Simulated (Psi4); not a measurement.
# wB97X-D/def2-TZVPP (density fitting, core potential, sweep point 4) run of OsO4 (osmium tetroxide)

Aim: the vertical singlet–triplet gap of OsO4 (osmium tetroxide) at wB97X-D/def2-TZVPP (density fitting, core potential, sweep point 4), from 2 runs. 

Program for the calculation: Psi4 1.11.

### Step 1. Starting point

OsO4: 5 atoms, total charge 0, spin state singlet. SMILES: `[O]=[Os](=[O])(=[O])=[O]`. Geometry: relaxed at PBE0-D4/def2-TZVP.

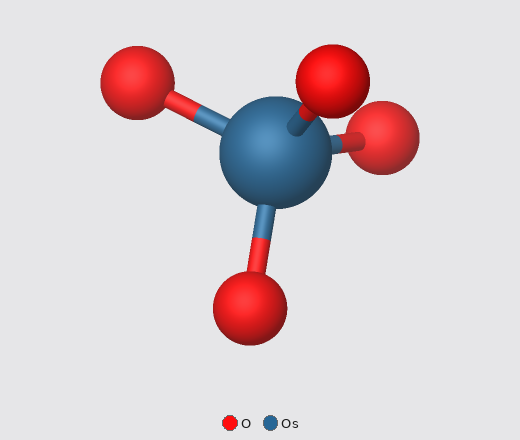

The structure, seen from a chosen angle (oxygen red, osmium blue).

### Step 2. The energy at wB97X-D/def2-TZVPP (density fitting, core potential, sweep point 4)

File o4os.inp:

```
memory 1.6 GB

molecule geom {
  O     -0.891820    -0.135090     1.429830
  Os     0.000000     0.000000     0.000000
  O      1.432030    -0.887020     0.143110
  O     -0.909910    -0.603230    -1.290800
  O      0.369690     1.625340    -0.282130
  symmetry c1
}

set {
  basis def2-TZVPP
  puream true
  scf_type df
  dft_radial_points 99
  dft_spherical_points 590
}

energy_value = energy('wb97x-d')
```

Launch:

```
$ psi4 -i o4os.inp -o o4os.out -n 1
```

o4os.out:

```text
Psi4 1.11 release

   => Loading Basis Set <=

    Name: DEF2-TZVPP
    Role: ORBITAL
    Keyword: BASIS

    !!!  WARNING: ECP capability is in beta. Please check occupations closely.  !!!

   => WB97X-D: Empirical Dispersion <=

    Chai and Head-Gordon Dispersion Correction

        s6 =       1.000000

         ---------------------------------------------------------
                                   SCF
                              RKS Reference
                        1 Threads,   1525 MiB Core
         ---------------------------------------------------------

  ==> Geometry <==

    Molecular point group: c1
    Full point group: C1

    Geometry (in Angstrom), charge = 0, multiplicity = 1:

       Center              X                  Y                   Z               Mass
    ------------   -----------------  -----------------  -----------------  -----------------
         O           -0.891819375055    -0.135090000000     1.429829375055    15.994914619570
         OS           0.000000624945     0.000000000000    -0.000000624945   191.961477000000
         O            1.432030624945    -0.887020000000     0.143109375055    15.994914619570
         O           -0.909909375055    -0.603230000000    -1.290800624945    15.994914619570
         O            0.369690624945     1.625340000000    -0.282130624945    15.994914619570

  Running in c1 symmetry.

  Rotational constants: A =      0.13829  B =      0.13829  C =      0.13829 [cm^-1]
  Rotational constants: A =   4145.77300  B =   4145.76533  C =   4145.76108 [MHz]
  Nuclear repulsion =  233.872237542122008

  Charge       = 0
  Multiplicity = 1
  Electrons    = 48
  Nalpha       = 24
  Nbeta        = 24

  ==> Algorithm <==

  SCF Algorithm Type is DF.
  DIIS enabled.
  MOM disabled.
  Fractional occupation disabled.
  Guess Type is SAD.
  Energy threshold   = 1.00e-06
  Density threshold  = 1.00e-06
  Integral threshold = 1.00e-12

  ==> Primary Basis <==

  Basis Set: DEF2-TZVPP
    Blend: DEF2-TZVPP
    Number of shells: 60
    Number of basis functions: 180
    Number of Cartesian functions: 215
    Spherical Harmonics?: true
    Max angular momentum: 4

  Core potential: DEF2-TZVPP
    Number of shells: 4
    Number of ECP primitives: 10
    Number of ECP core electrons: 60
    Max angular momentum: 3

  ==> DFT Potential <==

   => LibXC <=

    Version 7.1.2

   => Composite Functional: WB97X-D <=

    wB97X-D Hyb-GGA Exchange-Correlation Functional

    Deriv               =              1
    GGA                 =           TRUE
    Meta                =          FALSE

    Exchange Hybrid     =           TRUE
    MP2 Hybrid          =          FALSE

   => Exchange-Correlation Functionals <=

    1.0000   wB97X-D range-separated functional

   => Exact (HF) Exchange <=

    0.7780            HF,LR [omega = 0.2000]
    0.2220               HF

   => LibXC Density Thresholds  <==

    XC_HYB_GGA_XC_WB97X_D:  1.00E-14

   => Molecular Quadrature <=

    Radial Scheme          =       TREUTLER
    Pruning Scheme         =           NONE
    Nuclear Scheme         =       TREUTLER

    Blocking Scheme        =         OCTREE
    BS radius alpha        =              1
    Pruning alpha          =              1
    Radial Points          =             99
    Spherical Points       =            590
    Total Points           =         281155
    Total Blocks           =           2140
    Max Points             =            256
    Max Functions          =            174
    Weights Tolerance      =       1.00E-15

   => Loading Basis Set <=

    Name: (DEF2-TZVPP AUX)
    Role: JKFIT
    Keyword: DF_BASIS_SCF

  ==> Integral Setup <==

  DFHelper Memory: AOs need 0.391 GiB; user supplied 0.391 GiB.
  SCF_SUBTYPE=INCORE selected. In-core MEM_DF algorithm will be used.
  Using in-core AOs.

  ==> MemDFJK: Density-Fitted J/K Matrices <==

    J tasked:                   Yes
    K tasked:                   Yes
    wK tasked:                  Yes
    Omega:                2.000E-01
    Memory [MiB]:               400
    Algorithm:                 Core
    Schwarz Cutoff:           1E-12
    Mask sparsity (%):       2.1605
    Fitting Condition:        1E-10

   => Auxiliary Basis Set <=

  Basis Set: (DEF2-TZVPP AUX)
    Blend: DEF2-UNIVERSAL-JKFIT
    Number of shells: 145
    Number of basis functions: 535
    Number of Cartesian functions: 713
    Spherical Harmonics?: true
    Max angular momentum: 6

  Cached 50.0% of DFT collocation blocks in 0.507 [GiB].

  Minimum eigenvalue in the overlap matrix is 9.4745451990E-04.
  Reciprocal condition number of the overlap matrix is 1.7709869271E-04.
    Using symmetric orthogonalization.

  ==> Pre-Iterations <==

  SCF Guess: Superposition of Atomic Densities via on-the-fly atomic UHF (no occupation information).

   -------------------------
    Irrep   Nso     Nmo
   -------------------------
     A        180     180
   -------------------------
    Total     180     180
   -------------------------

  ==> Iterations <==

                           Total Energy        Delta E     RMS |[F,P]|

   @DF-RKS iter SAD:  -390.20734975989490   -3.90207e+02   0.00000e+00
   @DF-RKS iter   1:  -390.13028680842046    7.70630e-02   1.13222e-02 DIIS/ADIIS
   @DF-RKS iter   2:  -384.51141699355134    5.61887e+00   2.49869e-02 DIIS/ADIIS
   @DF-RKS iter   3:  -391.56929578407090   -7.05788e+00   3.15699e-03 DIIS/ADIIS
   @DF-RKS iter   4:  -391.60945564764802   -4.01599e-02   2.29296e-03 DIIS/ADIIS
   @DF-RKS iter   5:  -391.66699329413962   -5.75376e-02   5.10271e-04 DIIS/ADIIS
   @DF-RKS iter   6:  -391.66953053950681   -2.53725e-03   1.93485e-04 DIIS/ADIIS
   @DF-RKS iter   7:  -391.66978927721243   -2.58738e-04   1.14144e-04 DIIS/ADIIS
   @DF-RKS iter   8:  -391.66993869795061   -1.49421e-04   8.66165e-06 DIIS
   @DF-RKS iter   9:  -391.66994014533270   -1.44738e-06   3.52024e-06 DIIS
   @DF-RKS iter  10:  -391.66994039889721   -2.53565e-07   7.18904e-07 DIIS
  Energy and wave function converged.

  ==> Post-Iterations <==

   Electrons on quadrature grid:
      Ntotal   =   47.9999999765 ; deviation = -2.353e-08

    Orbital Energies [Eh]
    ---------------------

    Doubly Occupied:

       1A    -19.347253     2A    -19.347236     3A    -19.347223
       4A    -19.347202     5A     -3.821658     6A     -2.245511
       7A     -2.245510     8A     -2.245509     9A     -1.133903
      10A     -1.108642    11A     -1.108632    12A     -1.108627
      13A     -0.641230    14A     -0.641230    15A     -0.631909
      16A     -0.631905    17A     -0.631903    18A     -0.537389
      19A     -0.483699    20A     -0.483697    21A     -0.483696
      22A     -0.456424    23A     -0.456421    24A     -0.456413

    Virtual:

      25A     -0.088846    26A     -0.088845    27A     -0.000693
      28A     -0.000689    29A     -0.000682    30A      0.057694
      31A      0.137286    32A      0.137288    33A      0.137289
      34A      0.299935    35A      0.337786    36A      0.337789
      37A      0.337796    38A      0.374035    39A      0.374038
      40A      0.486604    41A      0.486692    42A      0.486756
      43A      0.513775    44A      0.571004    45A      0.571015
      46A      0.571020    47A      0.590835    48A      0.590907
      49A      0.590960    50A      0.680008    51A      0.680196
      52A      0.680278    53A      0.707212    54A      0.707341
      55A      0.810592    56A      0.901462    57A      0.901463
      58A      0.901464    59A      0.926035    60A      0.926097
      61A      0.926174    62A      1.053047    63A      1.053049
      64A      1.053051    65A      1.263294    66A      1.263309
      67A      1.363631    68A      1.471836    69A      1.471839
      70A      1.471843    71A      1.486017    72A      1.486022
      73A      1.581170    74A      1.581178    75A      1.581183
      76A      1.691488    77A      1.691496    78A      1.691506
      79A      1.731538    80A      2.000909    81A      2.000920
      82A      2.000928    83A      2.002662    84A      2.002722
      85A      2.002794    86A      2.131794    87A      2.141646
      88A      2.141672    89A      2.186309    90A      2.186358
      91A      2.186403    92A      2.600183    93A      2.600201
      94A      2.600212    95A      2.601008    96A      2.686813
      97A      2.686831    98A      2.686864    99A      2.708371
     100A      2.708395   101A      2.742152   102A      2.742160
     103A      2.742166   104A      2.800735   105A      2.800738
     106A      2.800740   107A      2.958696   108A      3.027658
     109A      3.027663   110A      3.027665   111A      3.133772
     112A      3.133776   113A      3.290543   114A      3.290546
     115A      3.290550   116A      3.512790   117A      3.523243
     118A      3.523245   119A      3.523245   120A      3.914006
     121A      4.398062   122A      4.398066   123A      4.398070
     124A      5.132814   125A      5.132821   126A      5.132824
     127A      5.139575   128A      5.145248   129A      5.145259
     130A      5.145262   131A      5.185455   132A      5.206971
     133A      5.206973   134A      5.213130   135A      5.213132
     136A      5.213133   137A      5.242911   138A      5.242914
     139A      5.242915   140A      5.341661   141A      5.341664
     142A      5.341665   143A      5.443075   144A      5.443077
     145A      5.619077   146A      5.619080   147A      5.619083
     148A      5.843159   149A      5.886918   150A      5.886919
     151A      5.886923   152A      6.252925   153A      6.252928
     154A      6.252933   155A      6.294418   156A      6.294421
     157A      6.377320   158A      6.377326   159A      6.377331
     160A      6.750525   161A      6.750528   162A      6.750529
     163A      6.760710   164A      6.760714   165A      6.803242
     166A      6.803248   167A      6.803253   168A      6.859064
     169A      6.859078   170A      6.859093   171A      6.994566
     172A     38.153043   173A     38.153048   174A     38.153093
     175A     43.291915   176A     43.796700   177A     43.796712
     178A     43.796721   179A     64.035004   180A    438.467038

    Final Occupation by Irrep:
              A
    DOCC [    24 ]
    NA   [    24 ]
    NB   [    24 ]

  @DF-RKS Final Energy:  -391.66994039889721

   => Energetics <=

    Nuclear Repulsion Energy =            233.8722375421220079
    One-Electron Energy =               -1032.6733817324725351
    Two-Electron Energy =                 437.4936329536883477
    DFT Exchange-Correlation Energy =     -30.3617247171832467
    Empirical Dispersion Energy =          -0.0007044450517663
    VV10 Nonlocal Energy =                  0.0000000000000000
    Total Energy =                       -391.6699403988972108

Computation Completed

Properties will be evaluated at   0.000000,   0.000000,   0.000000 [a0]

Properties computed using the SCF density matrix

 Multipole Moments:

 ------------------------------------------------------------------------------------
     Multipole            Electronic (a.u.)      Nuclear  (a.u.)        Total (a.u.)
 ------------------------------------------------------------------------------------

 L = 1.  Multiply by 2.5417464519 to convert [e a0] to [Debye]
 Dipole X            :          0.0001358           -0.0000945            0.0000413
 Dipole Y            :          0.0001620            0.0000000            0.0001620
 Dipole Z            :          0.0000193            0.0000945            0.0001138
 Magnitude           :                                                    0.0002022

 ------------------------------------------------------------------------------------

	total time  =         27 seconds =       0.45 minutes

    Psi4 run time: 0:00:27.80
```

Run time: 29 s. Hardware: 1 thread of Intel Xeon at 2.70GHz, shared host; peak memory 1.2 GiB.

(Continued in part 2 of 2.)
